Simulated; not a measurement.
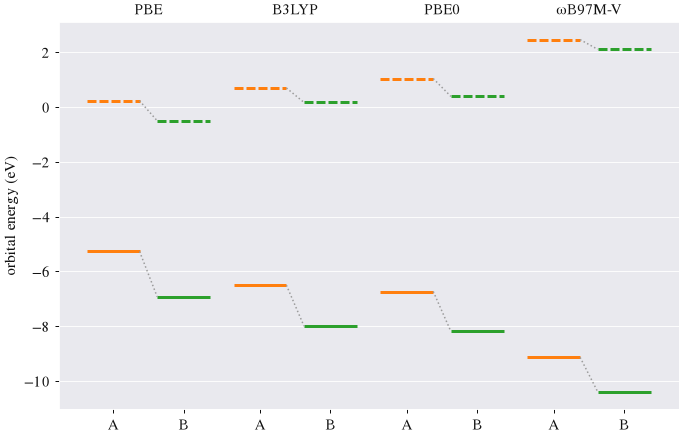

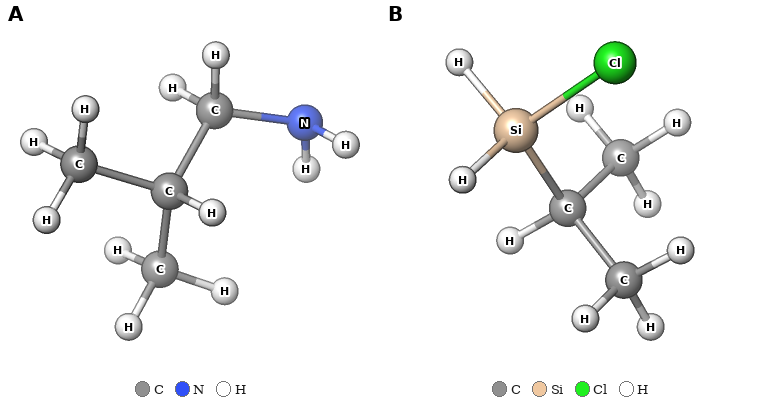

One change: A, C₄H₁₁N (SMILES CC(C)CN), becomes B, C₃H₉ClSi (SMILES CC(C)[SiH2]Cl). CH₄N (bound through C) on C is replaced by SiH₂Cl (bound through Si). HOMO (solid) and LUMO (dashed) computed in def2-TZVPP at PBE0-D4/def2-TZVP geometries, both minima by their frequencies, gas phase. Empty levels above zero depend strongly on the basis.

### What does the change do to HOMO and LUMO?

PBE: the HOMO falls by 1.65 eV, the LUMO falls by 0.73 eV, and the separation goes from 5.50 to 6.42 eV. B3LYP: the HOMO falls by 1.50 eV, the LUMO falls by 0.53 eV, and the separation goes from 7.20 to 8.16 eV. PBE0: the HOMO falls by 1.46 eV, the LUMO falls by 0.65 eV, and the separation goes from 7.77 to 8.58 eV. ωB97M-V: the HOMO falls by 1.26 eV, the LUMO falls by 0.35 eV, and the separation goes from 11.60 to 12.50 eV.

### Do the functionals agree on the effect?

They agree on the direction for both levels; the HOMO shift lies between −1.65 and −1.26 eV and the LUMO shift between −0.73 and −0.35 eV, while the separations themselves differ by up to 6.1 eV between functionals.

Known limits of this run: one conformer of each flexible molecule.
